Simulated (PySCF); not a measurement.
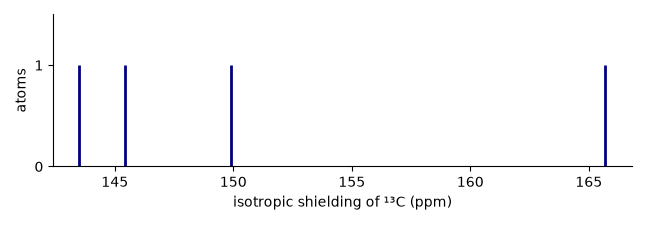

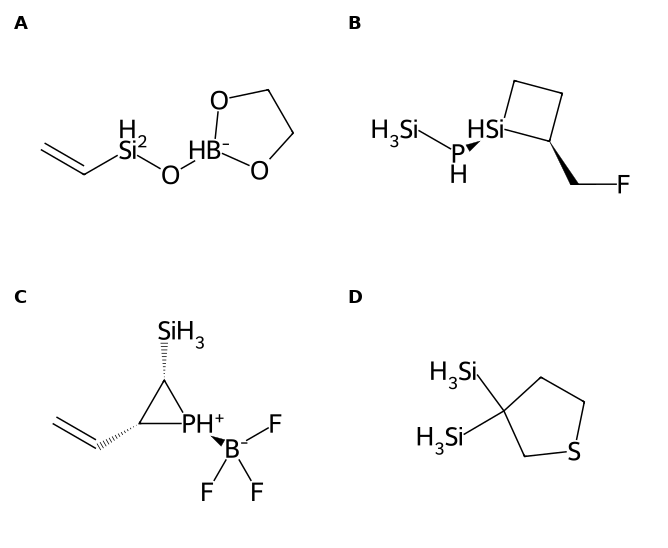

The sticks are computed shieldings of one of the molecules, for one fixed geometry (GFN2-xTB) with near-equal lines merged to their mean. Low shielding means a high chemical shift. Method: GIAO PBE0/pcSseg-1 NMR shielding, non-relativistic, gas phase (PySCF 2.14.0).

### Which molecule gives this pattern?

D, `[SiH3]C1([SiH3])CCSC1`. Its 4 C atoms give lines at 143.5, 145.4, 149.9, 165.7 ppm.

The geometry is semi-empirical. Around B, P, Si such bond lengths and angles can be off by a tenth of an ångström or more and by several degrees, and values that hang on the shape move with them.

Run times: 4 timed runs behind this (PBE0/pcSseg-1 NMR shielding; inputs of 19 to 20 atoms) needed 66 s to 1.8 min of wall time each, on one thread of Arm Neoverse N1. The hosts were shared with other jobs, which can slow a run.
